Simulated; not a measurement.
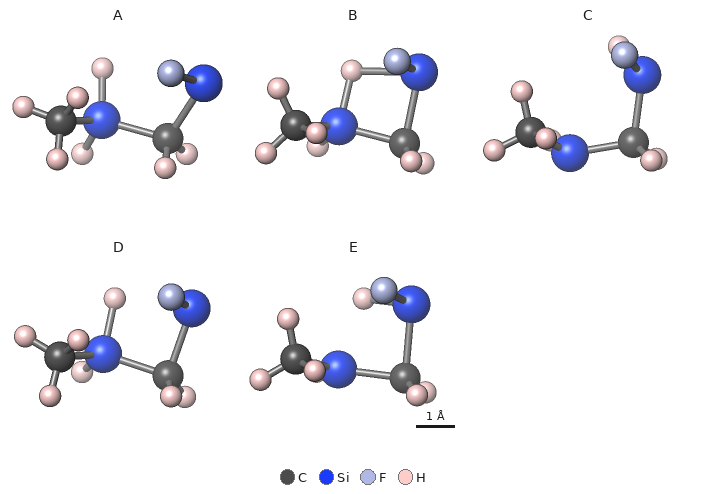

5 geometries from one relaxation of C2H7FSi2, in shuffled order. The picture is a ball-and-stick view, seen at a tilt.

The run was meant to prepare an end point of a later path (inversion) calculation, from a guessed geometry; whether the relaxed structure still is that end point isn't judged here.

Method: RKS PBE0/def2-SVP. Settings: no spin polarisation; force threshold 0.015 eV/Å; at most 40 steps.

Question: Put them in the order of the run, from the start to the converged end.

Answer: C, E, B, D, A. They are steps 0, 4, 8, 16, 29, at +182.4 kJ/mol, +65.8 kJ/mol, +11.8 kJ/mol, +3.81 kJ/mol relative to the last. The largest move after the best rigid fit is that of an H atom, 1.38 Å. By element the largest moves are H 1.38 Å, Si 1.07 Å, F 0.85 Å, C 0.33 Å. Near-neighbour distances that change, for instance: H–Si 1.448 → 3.226 Å, H–Si 3.274 → 1.503 Å, C–Si 1.732 → 1.900 Å, C–Si 1.789 → 1.875 Å. New bonds form, among them: H–Si (3.27 → 1.50 Å). Bonds break, among them: H–Si (1.45 → 3.23 Å). Among the angles between lasting bonds that change: C–Si–F 107.5° → 98.2°, H–C–H 99.5° → 108.6°, Si–C–H 114.8° → 106.9°. The energy falls by 182.4 kJ/mol in 27 accepted moves (29 points after the start). Largest force component: 3.9 eV/Å at the start, 0.01 eV/Å at the end. The line search rejected the trial steps at points 12, 21 of the run, counted from 0.

Cost: the PBE0/def2-SVP relaxation behind this (12 atoms in its input) took 73 s on 2 threads of Intel Xeon Platinum 8488C (Sapphire Rapids), with a peak memory of 0.28 GiB. Command: `dft run input.yaml --threads 2 --pin off --max-ram 3072MiB --backend cpu --events-out ev --progress --plain --runs-dir out`. The host was shared, and the program was a development build.
